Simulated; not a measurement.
# Charge states of H_i in C

An H interstitial, placed behind a C atom, on its antibonding side (H_i) in C (Fd3̄m), in a supercell of 128 atoms. The energies are PBEsol results of an electronic-structure code. Formation energies are given with chemical potentials of the pure elements. The solid line is the lowest formation energy, dotted lines continue each charge state, and the slope is the charge.

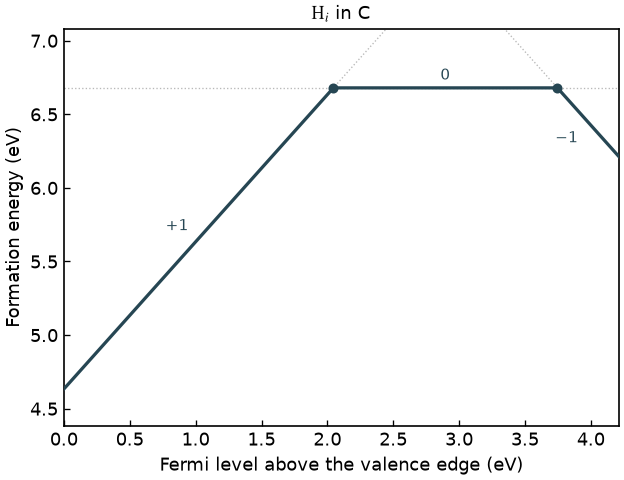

As the Fermi level rises through the gap, the lowest state goes +1 → 0 → −1. The transition levels are ε(+1/0) = 2.05 eV and ε(0/−1) = 3.75 eV above the valence edge.

| charge state | formation energy at the valence edge (eV) | at the conduction edge (eV) |
| --- | --- | --- |
| +1 | 4.63 | 8.85 |
| 0 | 6.68 | 6.68 |
| −1 | 10.43 | 6.21 |

Charge states from +1 to −1 were run. Only this site was run; in some charge states another one may be lower. The corrections for finite cell size reach 0.42 eV. PBEsol gives a gap of 4.21 eV, probably less than the measured one, and it can misplace deep levels by an eV or more. The chemical potential of H is that of the pure element; where a compound with the host's elements holds it more firmly, the true limit is lower, which raises all these energies alike and leaves the levels alone.

Unless a measurement is named, the values are calculated.

Measured cost of this study's runs, whether or not they are used above, all on 4 threads of Arm Neoverse V1, shared host:

| run | level | formula | atoms | charge | k-mesh | cutoff | runs | wall time |
| --- | --- | --- | --- | --- | --- | --- | --- | --- |
| SCF | PBEsol | C | 2 | 0 | 14×14×14 | 420 eV | 1 | 0.33 s |
| SCF | PBEsol | C | 128 | 0 | 1×1×1 | 420 eV | 1 | 5.7 s |
| relaxation of atoms | PBEsol | HC128 | 129 | -1 | 1×1×1 | 420 eV | 1 | 2 min |
| relaxation of atoms | PBEsol, spin-polarised | HC128 | 129 | 0 | 1×1×1 | 420 eV | 1 | 3.4 min |
| relaxation of atoms | PBEsol | HC128 | 129 | +1 | 1×1×1 | 420 eV | 1 | 1.9 min |
| relaxation of atoms and bands | PBEsol | C | 2 | 0 | 4×4×4 | 420 eV | 1 | 0.67 s |
| SCF, from a saved state | PBEsol | HC128 | 129 | -1 | 2×2×2 | 420 eV | 1 | 2 min |
| SCF, from a saved state | PBEsol, spin-polarised | HC128 | 129 | 0 | 2×2×2 | 420 eV | 2 | 3.4 min each |
| SCF and fields at the nuclei, from a saved state | PBEsol, spin-polarised | HC128 | 129 | 0 | 2×2×2 | 420 eV | 1 | 3.8 min |
| SCF, from a saved state | PBEsol | HC128 | 129 | +1 | 2×2×2 | 420 eV | 1 | 2 min |
| SCF and bands | PBEsol | C | 2 | 0 | 8×8×8 | 420 eV | 1 | 0.63 s |
| place-levels (post-processing) | PBEsol | HC128 | 129 | 0 | – | – | 1 | 0.58 s |

Each time is that of one step. Some steps read the files of earlier runs, which need not all be listed here.
